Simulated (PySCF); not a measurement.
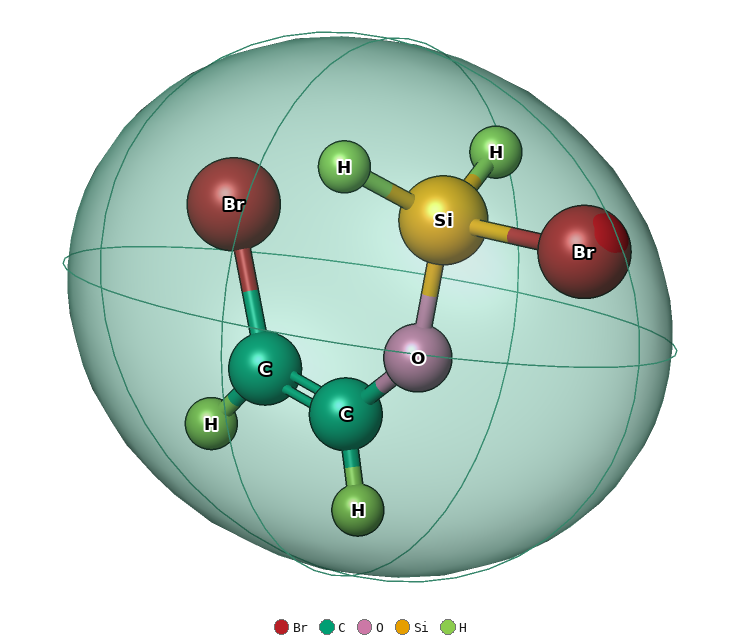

The ellipsoid shows the static dipole polarisability: its half-axes are proportional to the principal values. Computed geometry: GFN2-xTB optimisation. No frequency run is at hand to confirm it as a minimum. Computed with ωB97X-D/def2-SVPD (PySCF 2.14.0).

Question. How large and how anisotropic is the polarisability?

Answer. Principal values 70.4, 89.7, 122.5 bohr³; mean 94.2 bohr³ (13.96 Å³); anisotropy 45.6 bohr³, so the longest axis is 1.74 times the shortest.

The geometry is semi-empirical. Around Br, Si such bond lengths and angles can be off by a tenth of an ångström or more and by several degrees, and values that hang on the shape move with them.

Cost: the TDDFT wB97X-D/def2-SVPD run behind this (10 atoms in its input) took 83 s of wall time on one thread of Arm Neoverse N1, with a peak memory of 0.86 GiB. The host was shared, so the time is rough.
